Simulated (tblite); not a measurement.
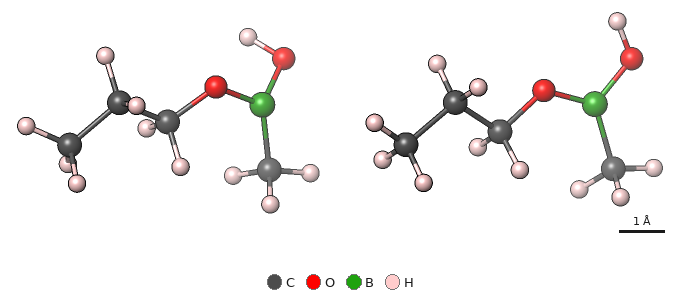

Two geometries of C4H11BO2, drawn at one scale. One is the start of a relaxation, the other its converged end. The picture is a ball-and-stick view, seen at a tilt.

Theory: GFN2-xTB geometry optimisation, gas phase in tblite 0.8.0. 

Which one is relaxed?

Answer. The right one is the relaxed one. After 86 geometry steps the energy has fallen by 141.7 kJ/mol. The largest move after the best rigid fit is that of an H atom, 1.25 Å. By element the largest moves are H 1.25 Å, O 0.61 Å, C 0.34 Å, B 0.32 Å. Some distances before and after: B–O 1.473 → 1.352 Å, B–O 1.450 → 1.362 Å, C–O 1.356 → 1.409 Å, C–H 1.126 → 1.085 Å. Bond angles that change, for instance: C–O–B 115.3° → 124.5°, B–O–H 105.8° → 113.8°, H–C–H 113.5° → 107.0°. Groups turn about B–O by about 55°, B–O by about 35°, C–C by about 30°.

Time and hardware: the GFN2-xTB geometry optimisation behind this (18 atoms in its input) took 0.39 s of wall time on one thread of Arm Neoverse V2, with a peak memory of 0.18 GiB. The host was shared with other jobs, which can slow a run.
